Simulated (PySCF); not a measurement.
**Run report: La⁻, atomic calculation**

- system: La⁻, configuration 1s2 2s2 2p6 3s2 3p6 3d10 4s2 4p6 4d10 5s2 5p6 5d2 6s2, multiplicity 3.
- method: unrestricted HF, x2c-TZVPPall plus 1 even-tempered diffuse shell per l, spin-free X2C-1e, Gaussian nucleus (PySCF)

**Input file**
```python
from pyscf import gto, scf, dft, mp, cc
import basis_set_exchange as bse
mol = gto.M(atom="La 0 0 0", charge=-1, spin=2, symmetry="D2h",
            basis=gto.basis.parse(bse.get_basis("x2c-TZVPPall", elements=["La"], fmt="nwchem", augment_diffuse=1)),
            nucmod="G")
mf = scf.UHF(mol).sfx2c1e()
mf.irrep_nelec = {'Ag': (11, 10), 'B1g': (3, 2), 'B2g': (2, 2), 'B3g': (2, 2), 'B1u': (4, 4), 'B2u': (4, 4), 'B3u': (4, 4)}
mf.kernel()
```

The script is an equivalent of what the driver set up; the driver started from orbitals of its own, so the log can be shorter than this script's would be, and it computed the properties (radii, ⟨L²⟩, response) afterwards. It held the occupations shell by shell, which the script's counts by irreducible representation don't always enforce.

Hardware: 1 CPU thread, shared host.

**The program's output (extracts)**
```
damping factor = 0
level_shift factor = 0
DIIS = <class 'pyscf.scf.diis.CDIIS'>
diis_start_cycle = 1
diis_space = 10
diis_damp = 0
SCF conv_tol = 1e-09
SCF conv_tol_grad = None
number electrons alpha = 30  beta = 28
cycle= 1 E= -8489.25365978348  delta_E= -0.00447  |g|= 0.0217  |ddm|= 0.0606
cycle= 2 E= -8489.25410848708  delta_E= -0.000449  |g|= 0.00817  |ddm|= 0.0197
cycle= 3 E= -8489.25419350094  delta_E= -8.5e-05  |g|= 0.00171  |ddm|= 0.0169
cycle= 4 E= -8489.25419850932  delta_E= -5.01e-06  |g|= 0.00072  |ddm|= 0.00909
cycle= 5 E= -8489.25419952985  delta_E= -1.02e-06  |g|= 0.000204  |ddm|= 0.00682
cycle= 6 E= -8489.25419986492  delta_E= -3.35e-07  |g|= 7.34e-05  |ddm|= 0.00776
cycle= 7 E= -8489.25419993687  delta_E= -7.19e-08  |g|= 3.81e-05  |ddm|= 0.00469
cycle= 8 E= -8489.25419996889  delta_E= -3.2e-08  |g|= 2.27e-05  |ddm|= 0.00387
cycle= 9 E= -8489.25419998497  delta_E= -1.61e-08  |g|= 4.73e-06  |ddm|= 0.00426
cycle= 10 E= -8489.25419998534  delta_E= -3.77e-10  |g|= 5.96e-07  |ddm|= 0.000629
converged SCF energy = -8489.25419998534  <S^2> = 2.3922791  2S+1 = 3.2510178
```

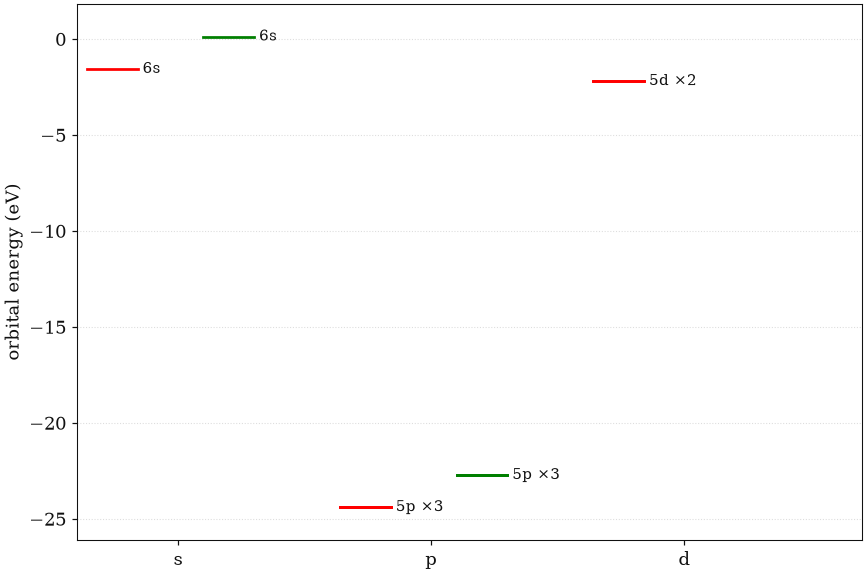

Figure 1. Orbital energies of the mean field, from the top down to −24.4 eV, by angular momentum, α spin at the left of each column and β at the right; ×n counts the orbitals under one label. The highest filled orbital is 6s β at 0.113 eV, the lowest empty one p β at 2.04 eV. A filled level above zero isn't a property of the atom (see the remarks).

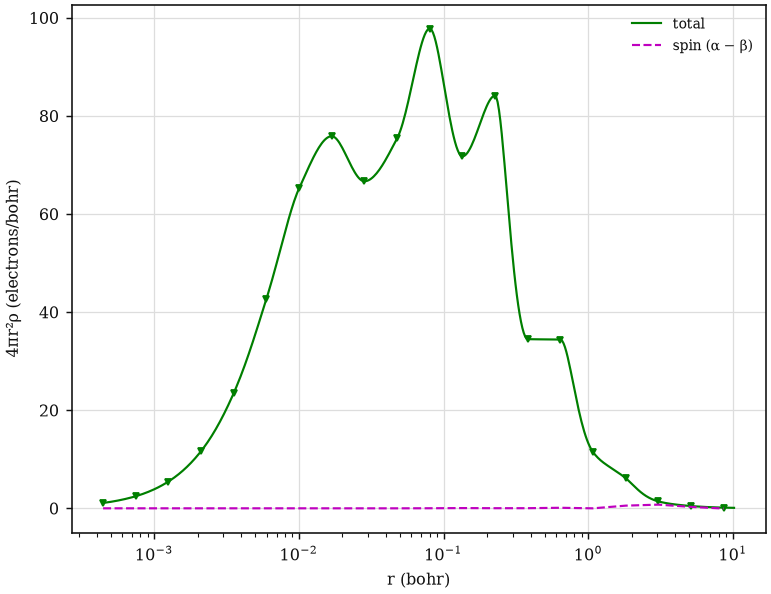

Figure 2. Spherically averaged radial density 4πr²ρ of the mean field and its spin part; markers are the stored points, which are sparse, and the line is a monotone interpolation between them. The largest stored value is 97.8 electrons/bohr at r = 0.080 bohr. Root-mean-square radii of the shells: 4p 0.737, 4d 0.826, 5s 1.68, 5p 1.95, 5d 3.49, 6s 8.01 bohr. That of 6s is set by the basis, since the level lies above zero.

**Results in brief**

- outcome: converged; a filled orbital lies above zero
- total energy: −8489.2542 hartree
- ⟨S²⟩: 2.392
- ⟨L²⟩: 12.10
- SCF iterations: 10
- CPU time: 5.4 s (integrals apart)

**Remarks**

The highest filled orbital (6s, 0.113 eV) lies above zero. Hartree–Fock in this basis doesn't bind the extra electron, and only the finite basis holds it. Radii and densities are those of the two-component orbitals, without the picture-change correction, so the innermost s shells come out slightly too small (about 1 % for 1s near Z = 40, more for heavier atoms). ⟨S²⟩ is 2.39 where a pure state of this multiplicity has 2.00, so the determinant is spin-contaminated.
